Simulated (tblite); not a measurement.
# Geometry relaxation, with input and output: C4H6Cl2Si (part 1 of 2)

- system: C4H6Cl2Si
- method: GFN2-xTB geometry optimisation, gas phase (tblite 0.8.0)

It belongs to a series of runs on one base structure; here: H on C replaced by CH2Cl.

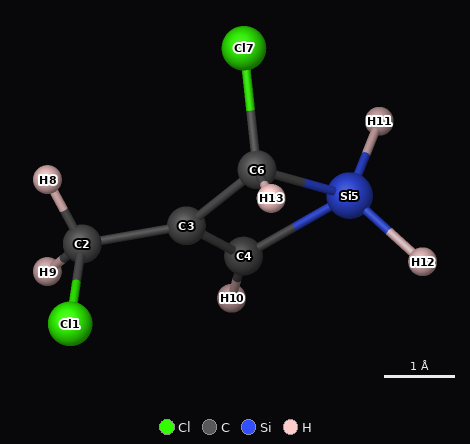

*The input geometry (ball-and-stick view, seen at a tilt; atoms are numbered from 1 in the order of the input).*

Bond lengths as drawn: C–C 1.38 to 1.56 Å, C–Cl 1.77 to 1.78 Å, C–H 1.07 to 1.11 Å, C–Si 1.87 Å and H–Si 1.49 Å.

### The input
```
{"job": {"kind": "relax", "xc": "GFN2-xTB", "basis": "xTB"}, "charge": 0, "multiplicity": 1}
Cl     2.373900     1.561900     1.145800
C      1.991900     0.312500    -0.058000
C      0.451600     0.123200    -0.133600
C     -0.459200     0.527900    -1.084400
Si    -1.958600    -0.199200    -0.228600
C     -0.508600    -0.552400     0.899800
Cl    -0.402200    -2.305600     1.119100
H      2.477300    -0.619600     0.273800
H      2.415700     0.609300    -1.012200
H     -0.351200     1.055000    -2.010900
H     -2.545700    -1.319500    -1.023200
H     -2.911600     0.852100     0.213700
H     -0.577600    -0.045100     1.881000
```

The first line tells a small driver script what to run in tblite; the rest is the geometry in Å.

Run on 1 CPU thread, shared host.

Run as:
```bash
OMP_NUM_THREADS=1 python <driver script> task.json out
```

### Log
```
step      E/eV     max force
  0    -608.94490    2.132
  1    -609.09039    1.070
  2    -609.16951    0.718
  3    -609.22395    0.638
  4    -609.29264    0.711
  5    -609.34146    0.600
  6    -609.38115    0.594
  7    -609.40022    0.371
  8    -609.41165    0.329
  9    -609.41953    0.209
 10    -609.42414    0.184
 11    -609.42727    0.158
 12    -609.42992    0.160
 13    -609.43231    0.131
 14    -609.43429    0.152
 15    -609.43572    0.129
 16    -609.43691    0.084
 17    -609.43818    0.100
 18    -609.43949    0.099
 19    -609.44055    0.075
 20    -609.44123    0.068
 21    -609.44168    0.063
 22    -609.44211    0.059
 23    -609.44259    0.059
 24    -609.44305    0.062
 25    -609.44339    0.041
 26    -609.44358    0.033
 27    -609.44368    0.023
 28    -609.44375    0.021
 29    -609.44380    0.021
 30    -609.44384    0.020
 31    -609.44387    0.015
 32    -609.44390    0.014
 33    -609.44392    0.012
 34    -609.44393    0.008
```

### Trajectory as extended XYZ (Å, eV, eV/Å), 35 frames, from step=0 to step=34
```
13
Properties=species:S:1:pos:R:3:forces:R:3 step=0 energy=-608.94490
Cl    2.3739    1.5619    1.1458    0.0110   0.1500   0.1050
C     1.9919    0.3125   -0.0580   -1.6900  -0.9080   0.1360
C     0.4516    0.1232   -0.1336   -0.5470   0.1910  -0.6980
C    -0.4592    0.5279   -1.0844    1.3040  -0.5540   1.1250
Si   -1.9586   -0.1992   -0.2286   -1.5820   0.5290  -1.3280
C    -0.5086   -0.5524    0.8998    0.8510   0.8310   0.3440
Cl   -0.4022   -2.3056    1.1191    0.6140  -0.2100   0.2420
H     2.4773   -0.6196    0.2738   -0.2420   0.2460  -0.0150
H     2.4157    0.6093   -1.0122   -0.1700   0.1440  -0.1030
H    -0.3512    1.0550   -2.0109    0.5270   0.1410  -0.0160
H    -2.5457   -1.3195   -1.0232    0.1650   0.3920   0.5590
H    -2.9116    0.8521    0.2137    0.1730  -0.4600  -0.0360
H    -0.5776   -0.0451    1.8810    0.5860  -0.4920  -0.3160
13
Properties=species:S:1:pos:R:3:forces:R:3 step=1 energy=-609.09039
Cl    2.3741    1.5641    1.1473   -0.0920  -0.0110  -0.0100
C     1.9678    0.2995   -0.0560   -0.9860  -0.3450  -0.2310
C     0.4438    0.1259   -0.1436    0.4250  -0.3640   0.6270
C    -0.4405    0.5200   -1.0683   -0.0910   0.2260  -0.6180
Si   -1.9812   -0.1916   -0.2475   -0.4000   0.4160  -0.6970
C    -0.4965   -0.5405    0.9047    0.1490   0.3860  -0.3630
Cl   -0.3934   -2.3086    1.1225    0.5870   0.0220   0.1850
H     2.4739   -0.6161    0.2736   -0.2890   0.0960   0.0410
H     2.4132    0.6113   -1.0137   -0.3820  -0.0090   0.2450
H    -0.3437    1.0570   -2.0111    0.5300  -0.1240   0.4260
H    -2.5434   -1.3139   -1.0152    0.0220   0.1690   0.3510
H    -2.9092    0.8455    0.2131   -0.0450  -0.2200   0.0120
H    -0.5692   -0.0522    1.8765    0.5730  -0.2430   0.0320
13
Properties=species:S:1:pos:R:3:forces:R:3 step=2 energy=-609.16951
Cl    2.3724    1.5648    1.1478   -0.1680  -0.1130  -0.0850
C     1.9383    0.2871   -0.0595   -0.0100  -0.0170  -0.1780
C     0.4483    0.1203   -0.1362   -0.3700  -0.1680   0.1020
C    -0.4339    0.5207   -1.0727   -0.1030  -0.0660  -0.0660
Si   -1.9989   -0.1804   -0.2692    0.5450   0.3740  -0.2810
C    -0.4882   -0.5279    0.9000   -0.2940  -0.0250  -0.4960
Cl   -0.3784   -2.3095    1.1276    0.5310   0.2080   0.1160
H     2.4669   -0.6127    0.2743   -0.3220   0.0160   0.0590
H     2.4049    0.6121   -1.0097   -0.5210  -0.0840   0.3230
H    -0.3303    1.0556   -2.0032    0.5760   0.0340   0.1220
H    -2.5419   -1.3082   -1.0050   -0.1220  -0.0790   0.1460
H    -2.9089    0.8384    0.2131   -0.2550   0.0180   0.0830
H    -0.5547   -0.0599    1.8751    0.5140  -0.0970   0.1570
13
Properties=species:S:1:pos:R:3:forces:R:3 step=3 energy=-609.22395
Cl    2.3683    1.5634    1.1466   -0.2160  -0.1650  -0.1240
C     1.9191    0.2783   -0.0644    0.3220   0.1460   0.0870
C     0.4416    0.1148   -0.1326   -0.2460  -0.0920  -0.0270
C    -0.4290    0.5182   -1.0730   -0.2070   0.0770  -0.2940
Si   -2.0011   -0.1660   -0.2891    0.5960   0.2280  -0.0040
C    -0.4876   -0.5199    0.8889   -0.4860  -0.2670  -0.0670
Cl   -0.3589   -2.3064    1.1330    0.4650   0.2790   0.0440
H     2.4564   -0.6100    0.2757   -0.2980  -0.0930   0.0710
H     2.3901    0.6112   -1.0017   -0.4780  -0.0630   0.1300
H    -0.3109    1.0559   -1.9970    0.5680   0.0720   0.0280
H    -2.5431   -1.3059   -0.9956   -0.1570  -0.1500   0.0590
H    -2.9134    0.8341    0.2147   -0.2970   0.1000   0.0890
H    -0.5357   -0.0670    1.8766    0.4330  -0.0720   0.0080
13
Properties=species:S:1:pos:R:3:forces:R:3 step=4 energy=-609.29264
Cl    2.3579    1.5579    1.1424   -0.2410  -0.1520  -0.0960
C     1.8971    0.2682   -0.0666    0.4020   0.2670   0.3900
C     0.4292    0.1058   -0.1293   -0.1380   0.0800  -0.2760
C    -0.4253    0.5174   -1.0810   -0.0230   0.1220  -0.2370
Si   -1.9962   -0.1418   -0.3172    0.1960  -0.0440   0.3190
C    -0.4962   -0.5144    0.8771   -0.4550  -0.4420   0.3220
Cl   -0.3216   -2.2965    1.1413    0.3420   0.2480  -0.0440
H     2.4356   -0.6087    0.2793   -0.1860  -0.2820   0.1030
H     2.3601    0.6093   -0.9901   -0.3060  -0.0030  -0.2110
H    -0.2715    1.0582   -1.9880    0.5290   0.1940  -0.2350
H    -2.5478   -1.3053   -0.9807   -0.1300  -0.1040   0.0230
H    -2.9253    0.8295    0.2185   -0.2350   0.1030   0.0400
H    -0.5003   -0.0792    1.8767    0.2450   0.0140  -0.0990
13
Properties=species:S:1:pos:R:3:forces:R:3 step=5 energy=-609.34146
Cl    2.3454    1.5513    1.1378   -0.2210  -0.0690   0.0000
C     1.8845    0.2646   -0.0617    0.2660   0.2180   0.4100
C     0.4179    0.1001   -0.1312   -0.0300   0.1140  -0.2130
C    -0.4217    0.5188   -1.0911    0.0810   0.1580  -0.2060
Si   -1.9917   -0.1238   -0.3341   -0.2020  -0.2290   0.4570
C    -0.5098   -0.5171    0.8727   -0.1660  -0.3360   0.3630
Cl   -0.2860   -2.2849    1.1472    0.2370   0.1120  -0.0920
H     2.4161   -0.6131    0.2840   -0.1030  -0.3460   0.1020
H     2.3313    0.6079   -0.9852   -0.1530   0.0140  -0.3630
H    -0.2308    1.0636   -1.9854    0.4490   0.2220  -0.3310
H    -2.5535   -1.3058   -0.9679   -0.0790  -0.0110   0.0260
H    -2.9383    0.8271    0.2219   -0.1370   0.0640  -0.0190
H    -0.4680   -0.0884    1.8753    0.0580   0.0890  -0.1350
13
Properties=species:S:1:pos:R:3:forces:R:3 step=6 energy=-609.38115
Cl    2.3301    1.5445    1.1341   -0.1660   0.0560   0.1320
C     1.8773    0.2649   -0.0510    0.0600   0.0430   0.1680
C     0.4072    0.0965   -0.1350    0.0290   0.1200  -0.0760
C    -0.4172    0.5232   -1.1042    0.0650   0.1110  -0.0740
Si   -1.9919   -0.1121   -0.3406   -0.3240  -0.2740   0.4160
C    -0.5235   -0.5246    0.8730    0.1890  -0.0640   0.1910
Cl   -0.2494   -2.2729    1.1507    0.1500  -0.0790  -0.1110
H     2.3967   -0.6234    0.2902   -0.0590  -0.2730   0.0630
H     2.3026    0.6066   -0.9869   -0.0470  -0.0310  -0.2890
H    -0.1857    1.0725   -1.9890    0.3110   0.1570  -0.2660
H    -2.5599   -1.3061   -0.9558   -0.0430   0.0540   0.0270
H    -2.9524    0.8260    0.2244   -0.0540   0.0330  -0.0570
H    -0.4382   -0.0946    1.8723   -0.1130   0.1460  -0.1240
13
Properties=species:S:1:pos:R:3:forces:R:3 step=7 energy=-609.40022
Cl    2.3196    1.5423    1.1350   -0.1210   0.1040   0.1810
C     1.8764    0.2664   -0.0436   -0.0680  -0.0990  -0.0610
C     0.4023    0.0969   -0.1378    0.0580   0.1130  -0.0040
C    -0.4151    0.5273   -1.1120   -0.0030   0.0640   0.0120
Si   -1.9957   -0.1118   -0.3350   -0.1710  -0.1850   0.2730
C    -0.5270   -0.5297    0.8755    0.3120   0.0980  -0.0090
Cl   -0.2294   -2.2687    1.1502    0.1200  -0.1600  -0.1030
H     2.3863   -0.6334    0.2943   -0.0660  -0.1330   0.0180
H     2.2878    0.6050   -0.9925   -0.0070  -0.0810  -0.1210
H    -0.1586    1.0795   -1.9956    0.1790   0.0430  -0.0960
H    -2.5640   -1.3057   -0.9500   -0.0410   0.0500   0.0240
H    -2.9604    0.8265    0.2246   -0.0280   0.0220  -0.0540
H    -0.4266   -0.0943    1.8690   -0.1640   0.1630  -0.0590
13
Properties=species:S:1:pos:R:3:forces:R:3 step=8 energy=-609.41165
Cl    2.3119    1.5431    1.1390   -0.1000   0.0700   0.1450
C     1.8768    0.2660   -0.0409   -0.1040  -0.1350  -0.1630
C     0.4010    0.0999   -0.1397    0.0550   0.0880   0.0100
C    -0.4148    0.5309   -1.1158   -0.0500   0.0350   0.0520
Si   -1.9994   -0.1161   -0.3251    0.0180  -0.0660   0.1240
C    -0.5233   -0.5314    0.8770    0.2750   0.1360  -0.1190
Cl   -0.2177   -2.2696    1.1474    0.1150  -0.1360  -0.0900
H     2.3800   -0.6414    0.2967   -0.0800  -0.0160  -0.0130
H     2.2806    0.6025   -0.9979    0.0170  -0.1050   0.0150
H    -0.1421    1.0839   -2.0012    0.0680  -0.0540   0.0590
H    -2.5672   -1.3049   -0.9472   -0.0470   0.0250   0.0250
H    -2.9652    0.8278    0.2237   -0.0180   0.0130  -0.0400
H    -0.4249   -0.0902    1.8663   -0.1470   0.1460  -0.0020
13
Properties=species:S:1:pos:R:3:forces:R:3 step=9 energy=-609.41953
Cl    2.3047    1.5450    1.1445   -0.0930  -0.0090   0.0620
C     1.8760    0.2636   -0.0418   -0.0720  -0.0820  -0.1460
C     0.4014    0.1040   -0.1414    0.0350   0.0460  -0.0020
C    -0.4157    0.5342   -1.1172   -0.0670   0.0200   0.0570
Si   -2.0014   -0.1209   -0.3149    0.1400   0.0310   0.0000
C    -0.5156   -0.5305    0.8765    0.1510   0.0940  -0.1100
Cl   -0.2083   -2.2729    1.1434    0.1150  -0.0480  -0.0800
H     2.3746   -0.6474    0.2980   -0.0850   0.0490  -0.0270
H     2.2769    0.5987   -1.0019    0.0480  -0.1020   0.0790
H    -0.1305    1.0858   -2.0041   -0.0200  -0.1060   0.1490
H    -2.5702   -1.3041   -0.9453   -0.0460   0.0090   0.0310
H    -2.9687    0.8292    0.2221   -0.0050  -0.0020  -0.0260
H    -0.4277   -0.0842    1.8642   -0.1020   0.1010   0.0120
13
Properties=species:S:1:pos:R:3:forces:R:3 step=10 energy=-609.42414
Cl    2.2984    1.5458    1.1489   -0.0910  -0.0730  -0.0090
C     1.8741    0.2607   -0.0444   -0.0140  -0.0050  -0.0650
C     0.4023    0.1075   -0.1429    0.0100   0.0070  -0.0120
C    -0.4171    0.5366   -1.1169   -0.0560   0.0120   0.0500
Si   -2.0007   -0.1234   -0.3087    0.1480   0.0660  -0.0590
C    -0.5080   -0.5283    0.8750    0.0250   0.0260  -0.0360
Cl   -0.2002   -2.2756    1.1394    0.1140   0.0400  -0.0730
H     2.3697   -0.6502    0.2983   -0.0740   0.0510  -0.0220
H     2.2757    0.5946   -1.0032    0.0800  -0.0770   0.0640
H    -0.1237    1.0851   -2.0033   -0.0630  -0.0970   0.1430
H    -2.5729   -1.3033   -0.9434   -0.0340   0.0120   0.0420
H    -2.9708    0.8298    0.2207    0.0130  -0.0170  -0.0210
H    -0.4312   -0.0788    1.8629   -0.0580   0.0550  -0.0010
13
Properties=species:S:1:pos:R:3:forces:R:3 step=11 energy=-609.42727
Cl    2.2923    1.5448    1.1516   -0.0830  -0.0980  -0.0440
C     1.8719    0.2586   -0.0471    0.0310   0.0480   0.0110
C     0.4029    0.1098   -0.1442   -0.0090  -0.0190  -0.0070
C    -0.4187    0.5383   -1.1157   -0.0270   0.0070   0.0390
Si   -1.9983   -0.1234   -0.3064    0.0790   0.0550  -0.0670
C    -0.5026   -0.5262    0.8735   -0.0610  -0.0290   0.0290
Cl   -0.1919   -2.2765    1.1354    0.1080   0.0960  -0.0650
H     2.3647   -0.6513    0.2983   -0.0520   0.0190  -0.0080
H     2.2761    0.5905   -1.0031    0.1060  -0.0450   0.0180
H    -0.1195    1.0830   -2.0002   -0.0770  -0.0530   0.0780
H    -2.5753   -1.3023   -0.9409   -0.0170   0.0230   0.0490
H    -2.9720    0.8297    0.2193    0.0300  -0.0270  -0.0190
H    -0.4339   -0.0744    1.8617   -0.0270   0.0220  -0.0140
13
Properties=species:S:1:pos:R:3:forces:R:3 step=12 energy=-609.42992
Cl    2.2853    1.5420    1.1529   -0.0660  -0.0840  -0.0440
C     1.8700    0.2574   -0.0490    0.0500   0.0610   0.0560
C     0.4030    0.1111   -0.1452   -0.0190  -0.0310   0.0080
C    -0.4202    0.5399   -1.1141    0.0110   0.0020   0.0240
Si   -1.9952   -0.1221   -0.3062   -0.0210   0.0190  -0.0450
C    -0.4993   -0.5249    0.8727   -0.1030  -0.0530   0.0620
Cl   -0.1821   -2.2751    1.1310    0.0990   0.1140  -0.0520
H     2.3592   -0.6519    0.2982   -0.0240  -0.0220   0.0100
H     2.2780    0.5862   -1.0026    0.1190  -0.0150  -0.0250
H    -0.1168    1.0804   -1.9961   -0.0750   0.0050  -0.0110
H    -2.5777   -1.3009   -0.9375   -0.0030   0.0290   0.0500
H    -2.9725    0.8289    0.2178    0.0400  -0.0260  -0.0170
H    -0.4361   -0.0706    1.8604   -0.0070  -0.0010  -0.0160
13
Properties=species:S:1:pos:R:3:forces:R:3 step=13 energy=-609.43231
Cl    2.2775    1.5379    1.1534   -0.0390  -0.0410  -0.0170
C     1.8690    0.2573   -0.0500    0.0420   0.0300   0.0570
C     0.4026    0.1117   -0.1458   -0.0180  -0.0250   0.0220
C    -0.4214    0.5414   -1.1123    0.0400  -0.0010   0.0040
Si   -1.9927   -0.1203   -0.3071   -0.0990  -0.0160  -0.0140
C    -0.4982   -0.5245    0.8727   -0.1000  -0.0390   0.0570
Cl   -0.1707   -2.2716    1.1259    0.0860   0.0930  -0.0320
H     2.3534   -0.6530    0.2983    0.0030  -0.0530   0.0240
H     2.2818    0.5818   -1.0024    0.1110   0.0050  -0.0400
H    -0.1154    1.0782   -1.9925   -0.0670   0.0550  -0.0870
H    -2.5800   -1.2990   -0.9333    0.0030   0.0200   0.0400
H    -2.9724    0.8277    0.2161    0.0360  -0.0110  -0.0090
H    -0.4380   -0.0671    1.8591    0.0020  -0.0170  -0.0060
13
Properties=species:S:1:pos:R:3:forces:R:3 step=14 energy=-609.43429
Cl    2.2700    1.5337    1.1537   -0.0090   0.0100   0.0210
C     1.8691    0.2576   -0.0503    0.0180  -0.0260   0.0250
C     0.4021    0.1117   -0.1457   -0.0110  -0.0050   0.0190
C    -0.4221    0.5428   -1.1107    0.0420  -0.0030  -0.0190
Si   -1.9919   -0.1191   -0.3079   -0.1120  -0.0310   0.0070
C    -0.4991   -0.5247    0.8733   -0.0610   0.0010   0.0220
Cl   -0.1592   -2.2670    1.1209    0.0720   0.0480  -0.0080
H     2.3485   -0.6548    0.2989    0.0220  -0.0620   0.0310
H     2.2873    0.5780   -1.0027    0.0820   0.0110  -0.0170
H    -0.1156    1.0772   -1.9909   -0.0600   0.0760  -0.1170
H    -2.5820   -1.2972   -0.9289   -0.0030  -0.0060   0.0210
H    -2.9717    0.8265    0.2145    0.0160   0.0140   0.0060
H    -0.4398   -0.0643    1.8580    0.0020  -0.0270   0.0100
13
Properties=species:S:1:pos:R:3:forces:R:3 step=15 energy=-609.43572
Cl    2.2645    1.5308    1.1544    0.0140   0.0390   0.0430
C     1.8699    0.2574   -0.0502   -0.0030  -0.0660  -0.0060
C     0.4017    0.1118   -0.1453   -0.0040   0.0190  -0.0020
C    -0.4221    0.5437   -1.1099    0.0170  -0.0020  -0.0400
Si   -1.9928   -0.1189   -0.3082   -0.0640  -0.0200   0.0070
C    -0.5008   -0.5249    0.8741   -0.0110   0.0380  -0.0160
Cl   -0.1499   -2.2629    1.1170    0.0590   0.0050   0.0100
H     2.3455   -0.6572    0.2998    0.0280  -0.0510   0.0300
H     2.2931    0.5754   -1.0030    0.0450   0.0030   0.0250
H    -0.1176    1.0778   -1.9918   -0.0570   0.0650  -0.0960
H    -2.5836   -1.2961   -0.9257   -0.0150  -0.0360   0.0030
H    -2.9708    0.8262    0.2135   -0.0080   0.0370   0.0200
H    -0.4416   -0.0626    1.8576   -0.0010  -0.0310   0.0230
13
Properties=species:S:1:pos:R:3:forces:R:3 step=16 energy=-609.43691
Cl    2.2608    1.5294    1.1557    0.0250   0.0400   0.0430
C     1.8709    0.2561   -0.0502   -0.0150  -0.0730  -0.0160
C     0.4014    0.1123   -0.1451    0.0010   0.0380  -0.0320
C    -0.4219    0.5444   -1.1101   -0.0160   0.0010  -0.0540
Si   -1.9945   -0.1193   -0.3080   -0.0010   0.0020  -0.0040
C    -0.5025   -0.5244    0.8744    0.0330   0.0550  -0.0420
Cl   -0.1420   -2.2596    1.1142    0.0460  -0.0200   0.0210
H     2.3441   -0.6600    0.3010    0.0240  -0.0330   0.0270
H     2.2990    0.5735   -1.0027    0.0110  -0.0080   0.0620
H    -0.1209    1.0794   -1.9944   -0.0550   0.0370  -0.0510
H    -2.5851   -1.2962   -0.9233   -0.0240  -0.0560  -0.0090
H    -2.9702    0.8267    0.2131   -0.0250   0.0500   0.0280
H    -0.4433   -0.0618    1.8577   -0.0040  -0.0310   0.0260
13
Properties=species:S:1:pos:R:3:forces:R:3 step=17 energy=-609.43818
Cl    2.2574    1.5285    1.1578    0.0300   0.0170   0.0260
C     1.8717    0.2534   -0.0503   -0.0160  -0.0490  -0.0050
C     0.4011    0.1136   -0.1457    0.0030   0.0470  -0.0610
C    -0.4221    0.5451   -1.1115   -0.0480   0.0050  -0.0590
Si   -1.9964   -0.1197   -0.3080    0.0510   0.0220  -0.0170
C    -0.5036   -0.5229    0.8742    0.0680   0.0490  -0.0550
Cl   -0.1330   -2.2564    1.1116    0.0290  -0.0270   0.0260
H     2.3432   -0.6636    0.3029    0.0100  -0.0100   0.0230
H     2.3055    0.5713   -1.0012   -0.0180  -0.0210   0.0880
H    -0.1259    1.0818   -1.9982   -0.0500   0.0030  -0.0020
H    -2.5871   -1.2973   -0.9211   -0.0270  -0.0590  -0.0120
H    -2.9699    0.8283    0.2133   -0.0300   0.0490   0.0290
H    -0.4454   -0.0616    1.8583   -0.0020  -0.0270   0.0180
13
Properties=species:S:1:pos:R:3:forces:R:3 step=18 energy=-609.43949
Cl    2.2542    1.5278    1.1605    0.0290  -0.0170   0.0020
C     1.8722    0.2497   -0.0502   -0.0100  -0.0030   0.0210
C     0.4008    0.1158   -0.1475    0.0040   0.0420  -0.0750
C    -0.4230    0.5460   -1.1140   -0.0650   0.0080  -0.0480
Si   -1.9980   -0.1197   -0.3084    0.0680   0.0280  -0.0210
C    -0.5035   -0.5203    0.8731    0.0810   0.0220  -0.0520
Cl   -0.1224   -2.2533    1.1093    0.0100  -0.0160   0.0240
H     2.3423   -0.6678    0.3055   -0.0110   0.0110   0.0200
H     2.3123    0.5686   -0.9980   -0.0340  -0.0280   0.0880
H    -0.1320    1.0846   -2.0025   -0.0400  -0.0230   0.0300
H    -2.5897   -1.2995   -0.9186   -0.0180  -0.0390  -0.0050
H    -2.9701    0.8308    0.2140   -0.0190   0.0320   0.0210
H    -0.4474   -0.0621    1.8592    0.0040  -0.0200  -0.0050
```

The GFN2-xTB geometry optimisation behind this (13 atoms in its input) took 0.46 s (wall time) on one thread of Intel Xeon Platinum 8259CL, with a peak memory of 0.18 GiB. The machine was shared, so the time is rough.
